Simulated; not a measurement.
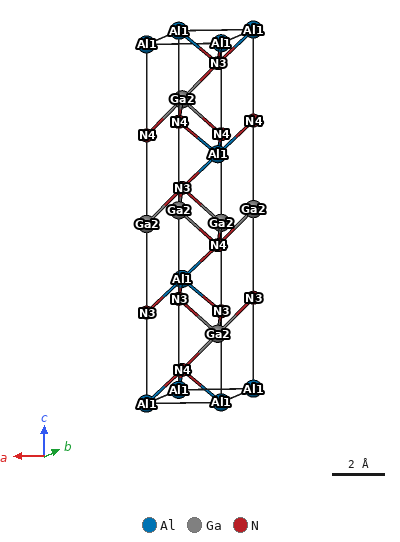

Figure 1. The input geometry (ball-and-stick view of the cell 3 times as large as that of the calculation, set on its symmetry axes, seen at an oblique angle; atoms are numbered from 1 in the order of the input).

Single-point calculation of AlGaN₂

- system: AlGaN₂ (R-3m, 4 atoms in the cell)
- method: DFT, HSE06, plane waves, PAW, no spin polarisation (unnamed code)

The structure was built on a prototype by a generator; it need not be a known phase. The geometry comes from this level: r2SCAN. Figures and captions count atoms from 1; the log counts them from 0 in places.

### Output
```
Warning: output.stress: scf.convergence.dr2_threshold = 1e-7 eV (the SCF's general default) is looser than the 4e-10 eV advised for a printed stress (1e-10 eV for each atom of the cell: 4). What an SCF threshold leaves in a stress goes as its square root, and in the free energy as the threshold itself, and one threshold admits the most on a small cell: of the crystals measured, under no hybrid functional and no lock of the moments, on runs that ended without the residual-converged pass, on stresses that held no estimate of that error, the worst erred by over 100 MPa in a component at 1e-7 eV an atom and by under 5 at 1e-10. Set scf.convergence.dr2_threshold to 4e-10 eV or tighter. The threshold is an SCF's pass mark: one that does not reach it within its budget of iterations ends unconverged, or closes short of it on a stop that the run arms, and scf.convergence.dr2_threshold's page says what that costs each kind of run
Warning: output.stress: scf.exx.energy_threshold = 1e-6 eV is looser than the 4e-8 eV advised for a stress under a hybrid functional (1e-8 eV for each atom of the cell: 4). Every SCF of the exchange loop can meet its threshold on dr2 while the loop round them stops early: no threshold on dr2 bounds what that leaves in the stress. Set scf.exx.energy_threshold to 4e-8 eV or tighter. The threshold is the loop's pass mark: a loop that does not reach it within its budget of cycles ends unconverged, and scf.exx.energy_threshold's page has the law
basis.fft_grid_basis auto: the FFT boxes are laid along the combinations [[1, 0, -1], [0, 1, -1], [0, 0, 1]] of the cell's own vectors, 2.921, 2.921 and 5.060 Å long. The dense box has 20×20×36 points. Along the cell's own vectors, as sized, it would have 36×36×36, 3.24 times as many. Of the 12 symmetry operations that the crystal satisfies within crystal.symmetry.tolerance (time reversal apart; of a slab, those that keep its plane) the dense box along the cell's own vectors carries 12, and the one as laid loses 8 of those. basis.fft_grid_basis: typed keeps the cell's own vectors: state it where this run's energies or levels are differenced outside the engine with another run's, or held beside a run that keeps those vectors.
scf.n_extra_bands = 5 over 13 filled bands (N_el = 26.0): the run solves 18 bands
Engine: dft, aarch64-unknown-linux-gnu
Pseudopotentials: kind: paw
Pseudopotential: Al, paw, valence charge 3, recommended cutoff 420 eV (normal), Al.paw
Pseudopotential: Ga, paw, valence charge 13, recommended cutoff 420 eV (normal), Ga.paw
Pseudopotential: N, paw, valence charge 5, recommended cutoff 420 eV (normal), N.paw
Functional definition: HSE06
  parameter a = 0.25
  parameter omega = 0.11/bohr
  exchange = pbe_x - a*pbe_x_sr(omega) + a*exact_x_sr(omega)
  correlation = pbe_c
davidson cushion auto → on  (no smearing: the cushion is to keep the highest requested band from converging to the state above it; pin scf.eigensolver.cushion to override)
Crystal: 4 atoms, lattice volume = 35.241 Å³
Basis set: ecut = 420 eV, 675 PW (Γ), FFT grids on a1−a3, a2−a3, a3, exchange–correlation on 40×40×72 points (8 copies of the dense FFT grid, shifted against one another)
Bands: 18, of which v1, the nominal top of the filled ones, is band 13 counted from 1 (12 counted from 0)
Symmetry: 12 space group operations
Space group: R-3m (ITA 166), of the structure as read, at distance tolerance 3.3e-5 Å
k-points: 32 of 216
Non-local potential: Al, projectors of the file, l = 0: 2, l = 1: 2, l = 2: 1
Non-local potential: Ga, projectors of the file, l = 0: 2, l = 1: 2, l = 2: 3, l = 3: 1
Non-local potential: N, projectors of the file, l = 0: 2, l = 1: 2, l = 2: 1
PAW form: soft (Blöchl's): semilocal exchange-correlation on the pseudo side does not see the compensation charge
PAW frozen core: Al, regenerated for the run's functional, and the local potential with it (the file was generated under x = pbe(κ = 0.804, μ = 0.2195149727645171), c = pbe(β = 0.06672455060314922))
PAW frozen core: Ga, regenerated for the run's functional, and the local potential with it (the file was generated under x = pbe(κ = 0.804, μ = 0.2195149727645171), c = pbe(β = 0.06672455060314922))
PAW frozen core: N, regenerated for the run's functional, and the local potential with it (the file was generated under x = pbe(κ = 0.804, μ = 0.2195149727645171), c = pbe(β = 0.06672455060314922))
PAW one-centre angular grid: Al, 110 points (default); XC on 64 Gauss nodes
PAW one-centre angular grid: Ga, 590 points (default); XC on 64 Gauss nodes
PAW one-centre angular grid: N, 110 points (default); XC on 64 Gauss nodes
Initial density: superposition of atomic densities (neutral atoms: chi_scale 0, normalization atom), corrected by the library's trained network
Initial wavefunctions: pseudopotential atomic-orbital guess
Functional: x = pbe(κ = 0.804, μ = 0.2195149727645171), c = pbe(β = 0.06672455060314922), warm-up for x = pbe(κ = 0.804, μ = 0.2195149727645171) + 0.25 (exact − pbe) at short range (hse, ω = 0.20786987370883472 Å⁻¹), c = pbe(β = 0.06672455060314922); HSE06 as pw.x's `hse` composes it (authors' and Libxc's form: `xc: wpbeh`)
SCF iter   1: F=—  HF=-5090.743607 eV  |F-HF|=—  |Δ(HF+E_count)|=         —  Δρ=1.93e-3  dr2=9.41e-4  ethr=1.77e-3  ⟨swp⟩=7.7  Hψ=2881  notcnv=0
preconditioner: auto → none  [insulator: Δε(μ)=2.455 eV  Ē_g=17.278 eV  n_scr=8 (ndim 8)  ℏωp=31.9 eV  f_vac=0.000]
SCF iter   2: F=-5090.744151 eV  HF=-5090.744185 eV  |F-HF|=3.44e-5  |Δ(HF+E_count)|=   5.78e-4  Δρ=8.39e-4  dr2=1.90e-4  ethr=3.62e-6  ⟨swp⟩=4.9  Hψ=2141  notcnv=0
SCF 1 stopped early in 2 iterations: F = -5090.744151 eV  dr2 = 1.90e-4
  greatest PAW one-centre occupation: 0.997 electrons in one spin orbital (limit 2), on the Ga atom at site 1 (counted from 0), in its partial waves of l = 2
Initial density: handed on by an earlier stage of this run
Initial wavefunctions: those handed on with the density
Functional: x = pbe(κ = 0.804, μ = 0.2195149727645171) + 0.25 (exact − pbe) at short range (hse, ω = 0.20786987370883472 Å⁻¹), c = pbe(β = 0.06672455060314922); HSE06 as pw.x's `hse` composes it (authors' and Libxc's form: `xc: wpbeh`)
Exchange kernel: α = 0.2500, screened, ω = 0.2079 Å⁻¹, Wigner–Seitz truncation, v(0) = 1041.5511 eV·Å³, q-mesh 6×6×6, nearest image of the exchange supercell L = 17.52 Å, pair-density grid 18×18×32, without the augmentation charges, whose exchange is taken in its separable form by FFT convolution over the k-point mesh (the finest that the files' search goes to), smooth part of the exact exchange by density-matrix convolution
Frozen-core exchange: fock
SCF iter   1: F=—  HF=-5091.778395 eV  |F-HF|=—  |Δ(HF+E_count)|=         —  Δρ=1.54e-2  dr2=3.05e-2  ethr=7.33e-6  ⟨swp⟩=7.2  Hψ=2817  notcnv=0
preconditioner: auto → none  [insulator: Δε(μ)=3.773 eV  Ē_g=20.132 eV  n_scr=8 (ndim 8)  ℏωp=31.9 eV  f_vac=0.000]
SCF iter   2: F=—  HF=-5091.764316 eV  |F-HF|=—  |Δ(HF+E_count)|=   1.41e-2  Δρ=4.70e-3  dr2=4.31e-3  ethr=7.33e-6  ⟨swp⟩=4.0  Hψ=2097  notcnv=0
SCF iter   3: F=—  HF=-5091.775465 eV  |F-HF|=—  |Δ(HF+E_count)|=   1.11e-2  Δρ=3.77e-3  dr2=1.77e-3  ethr=7.33e-6  ⟨swp⟩=4.0  Hψ=2016  notcnv=0
iter 4 solved again at ethr=5.43e-7 eV; its pass at ethr=6.43e-6 eV (dr2=1.41e-4 eV) is discarded
SCF iter   4: F=—  HF=-5091.775038 eV  |F-HF|=—  |Δ(HF+E_count)|=   4.27e-4  Δρ=1.09e-3  dr2=1.43e-4  ethr=5.43e-7  ⟨swp⟩=3.0  Hψ=2684  notcnv=0
SCF iter   5: F=—  HF=-5091.775165 eV  |F-HF|=—  |Δ(HF+E_count)|=   1.27e-4  Δρ=3.16e-4  dr2=2.13e-5  ethr=5.13e-7  ⟨swp⟩=3.2  Hψ=1411  notcnv=0  defer=1
SCF iter   6: F=-5091.775157 eV  HF=-5091.775158 eV  |F-HF|=1.31e-6  |Δ(HF+E_count)|=   7.21e-6  Δρ=6.74e-5  dr2=2.77e-6  ethr=7.75e-8  ⟨swp⟩=3.2  Hψ=1753  notcnv=0
SCF 2 stopped early in 6 iterations: F = -5091.775157 eV  dr2 = 2.77e-6
  Residual-converged pass: ⟨swp⟩=3.3  Hψ=1537  notcnv=0  max |occ|·‖R‖ = 6.7e-6 eV (tolerance 6.7e-6 eV)  dr2=2.80e-6  dr2_onsite=1.20e-7  max |Δocc| = 0.0e0
hybrid outer 1: dexx = +1.267e-2 eV, tail = 3.52e-5 eV
Exchange kernel: α = 0.2500, screened, ω = 0.2079 Å⁻¹, Wigner–Seitz truncation, v(0) = 1041.5511 eV·Å³, q-mesh 6×6×6, nearest image of the exchange supercell L = 17.52 Å, pair-density grid 18×18×32, without the augmentation charges, whose exchange is taken in its separable form by FFT convolution over the k-point mesh (the finest that the files' search goes to), smooth part of the exact exchange by density-matrix convolution
Frozen-core exchange: fock
SCF iter   1: F=—  HF=-5091.774836 eV  |F-HF|=—  |Δ(HF+E_count)|=         —  Δρ=3.74e-5  dr2=4.47e-7  ethr=6.76e-7  ⟨swp⟩=3.2  Hψ=1415  notcnv=0
preconditioner: auto → none  [insulator: Δε(μ)=3.825 eV  Ē_g=20.052 eV  n_scr=8 (ndim 8)  ℏωp=31.9 eV  f_vac=0.000]
SCF iter   2: F=—  HF=-5091.774837 eV  |F-HF|=—  |Δ(HF+E_count)|=   1.13e-6  Δρ=2.07e-5  dr2=8.69e-8  ethr=1.49e-9  ⟨swp⟩=4.9  Hψ=2379  notcnv=0  defer=1
SCF iter   3: F=—  HF=-5091.774837 eV  |F-HF|=—  |Δ(HF+E_count)|=   2.67e-8  Δρ=6.02e-6  dr2=8.15e-9  ethr=2.97e-10  ⟨swp⟩=3.1  Hψ=1572  notcnv=0
SCF iter   4: F=—  HF=-5091.774837 eV  |F-HF|=—  |Δ(HF+E_count)|=   3.42e-8  Δρ=5.27e-6  dr2=9.29e-9  ethr=2.15e-11  ⟨swp⟩=5.0  Hψ=1957  notcnv=0  defer=3
SCF iter   5: F=-5091.774837 eV  HF=-5091.774837 eV  |F-HF|=2.56e-10  |Δ(HF+E_count)|=   2.53e-9  Δρ=8.55e-7  dr2=3.01e-10  ethr=2.15e-11  ⟨swp⟩=3.4  Hψ=1639  notcnv=0
SCF 3 converged in 5 iterations: F = -5091.774837 eV  dr2 = 3.01e-10
  Residual-converged pass: ⟨swp⟩=3.0  Hψ=1445  notcnv=0  max |occ|·‖R‖ = 6.0e-7 eV (tolerance 6.3e-7 eV)  dr2=3.08e-10  dr2_onsite=6.54e-11  max |Δocc| = 0.0e0
```

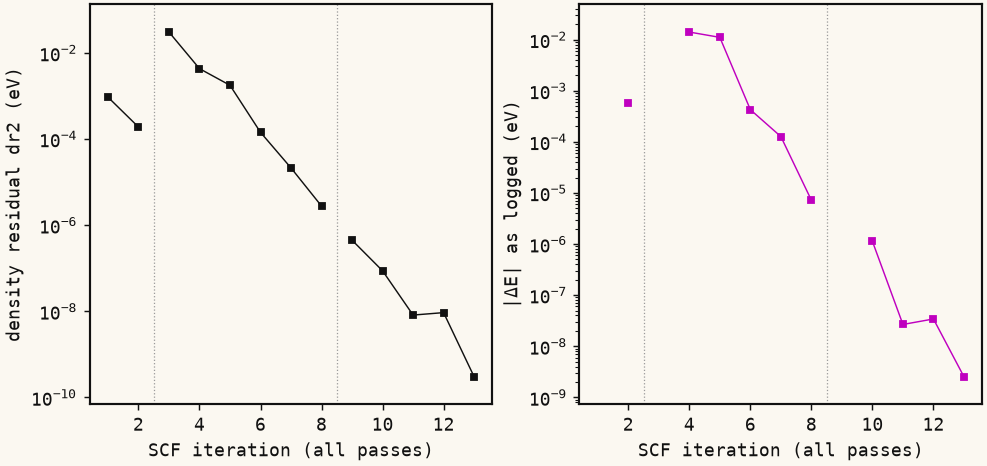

Figure 2. Convergence of the self-consistent field: density residual dr2 and size of the energy change against the SCF iteration. The run starts with a semilocal functional; after that each stretch between dotted lines is one SCF of the hybrid functional between two exact rebuilds of the exchange operator by the outer loop. Early passes are stopped at a loose threshold. The passes take 2, 6 and 5 iterations.

```
hybrid outer 2: dexx = +4.688e-7 eV, tail = 1.32e-8 eV, Δε = 2.40e-3 eV (about 5.44e-5 eV left of the loop's levels), ΔF = 2.91e-3 eV/Å (tail 4.59e-4)
NSCF: frozen V_eff on 10 k-points
hybrid SCF converged: 2 outer / 11 inner (+2 warm-up), last move |dexx| = 4.69e-7 eV, tail = 1.32e-8 eV
Stability not checked: this state was not tested for a lower state beside it, because the functional holds exact exchange (a hybrid, or Hartree-Fock), whose exchange loop this test does not read (fock_operator; see scf.lower_state_search)
Free energy (F): -5091.774837 eV
Frozen-core exchange: fock
Harris-Foulkes:  -5091.774837 eV  (|F-HF|=2.56e-10)
Internal energy: -5091.774837 eV  (E = F + TS)
E sigma→0 (E₀):  -5091.774837 eV
Fermi energy:    11.425205 eV
--- Per-component energies (eV) ---
  E_band       = 27.716124
  E_kinetic    = 411.332271
  E_local      = -2218.111520  (includes V_loc(G=0)·N_el)
  E_nonlocal   = 531.075973
  E_hartree    = 1037.359703
  E_xc         = -187.111344
  E_vxc        = -195.639996  (∫ρ·V_xc dr)
  E_exx        = -80.324550  (= α·E_x^exact, valence–valence)
  E_paw        = -2686.257310  (= ΣΔE_a)
  E_vpaw       = -415.010640  (= ΣTr[D̂ρ^β])
  E_aug_tail   = -0.000017  (compensation charges beyond the density's cutoff)
  E_ewald      = -1899.761148
  E_core_change = 0.023105  (= ΣΔE_core)
  E_smearing   = -0.000000  (= −TS)
  E_closure    = 0.000001  (closes the sum)
  Σ components = -5091.774837   (vs F -5091.774837, Δ=0.00e0)
--- Forces (eV/Å), atoms counted from 1 ---
  atom   1  Al    -0.00000000     0.00000000     0.00000000
  atom   2  Ga     0.00000000     0.00000000     0.00000000
  atom   3  N     -0.00000000     0.00000000    -0.03662734
  atom   4  N      0.00000000    -0.00000000     0.03662734
  max |Σ_I F_I| component: 6.47e-32 eV/Å
--- Stress (GPa, compression-positive) ---
       -1.556827       0.000000       0.000000
        0.000000      -1.556827      -0.000000
        0.000000      -0.000000      -1.494339
  P = ⅓ Tr σ = -1.5360 GPa (-15.360 kbar)
--- Band table (eV; the first three rows and the last of 32) ---
  k-point 0: bands = ["-7.5462", "-4.8525", "-4.8504", "-4.8504", "-4.6407", "-4.6407", "-4.1420", "2.5553", "10.8086", "10.8086", "11.2746", "11.2822", "11.2822", "16.7623", "18.2922", "23.1399", "23.1399", "24.8695"]
  k-point 1: bands = ["-7.0169", "-5.2258", "-4.8051", "-4.8014", "-4.7268", "-4.6399", "-3.3942", "3.1684", "8.4897", "9.2741", "10.3607", "10.8178", "11.1115", "18.2474", "19.7189", "21.4622", "23.8804", "24.1567"]
  k-point 2: bands = ["-6.0205", "-5.0922", "-4.8344", "-4.7682", "-4.6211", "-4.5691", "-2.4998", "4.7273", "5.3499", "6.2864", "9.6042", "9.9593", "10.0005", "18.0284", "19.7435", "21.9696", "22.8702", "23.5337"]
  k-point 31: bands = ["-6.3005", "-6.2380", "-4.8491", "-4.8491", "-4.7938", "-4.6401", "-4.6401", "6.5335", "6.7148", "10.6172", "10.6172", "11.4252", "11.4252", "18.8518", "18.8941", "23.0644", "24.3950", "24.3950"]
```

This output came from the following input.

### The input
```yaml
crystal:
  lattice:
    - [1.4602772576, 0.8430914677, 4.7706944247]
    - [-1.4602772576, 0.8430914677, 4.7706944247]
    - [0.0, -1.6861829355, 4.7706944247]
  atoms:
    - { symbol: Al, position: [1.0, 0.0, 0.0] }
    - { symbol: Ga, position: [0.5, 0.5, 0.5] }
    - { symbol: "N", position: [0.2534012781, 0.2534012781, 0.2534012781] }
    - { symbol: "N", position: [0.7465987219, 0.7465987219, 0.7465987219] }
kpoints:
  mp_grid: { grid: [6, 6, 6] }
  band_path:
    path:
      - [0.0, 0.0, 0.0]
      - [0.5, 0.5, 0.5]
      - [0.8125126524, 0.1874873476, 0.5]
      - [0.5, -0.1874873476, 0.1874873476]
      - [0.5, 0.0, 0.0]
      - [0.3437436738, -0.3437436738, 0.0]
      - [0.6562563262, 0.0, 0.3437436738]
      - [0.5, 0.0, 0.5]
      - [0.294271, 0.382812, 0.382812]
      - [0.0, 0.5, 0.5]
    npoints: 1
hamiltonian:
  xc: hse06
scf:
  occupations: { method: fixed }
  n_extra_bands: 5
output:
  forces: true
  stress: true
  eigenvalues: true
```

Launched with:
```bash
dft run input.yaml --threads 4 --pin off --max-ram 3686MiB --backend cpu --events-out ev --progress --plain --runs-dir out
```

### Results in brief

| quantity | value |
| --- | --- |
| outcome | converged |
| space group (tolerance 0.01 Å) | R-3m (166) |
| electrons treated | 26 |
| free energy | −5091.7748 eV |
| Fermi energy | 11.425 eV |
| gap on the k-point mesh | 3.83 eV |
| pressure | −1.54 GPa |
| largest force (length of the vector) | 0.037 eV/Å |
| hardware | 4 threads of Arm Neoverse V2, 24 GiB of memory available, shared host |
| wall time | 48 s (CPU time 2.8 min) |
| peak memory | 1.5 GiB |

### Notes

Warnings of the run: the exchange loop's threshold is looser than advised for the stress; the SCF threshold is looser than advised for the printed stress.
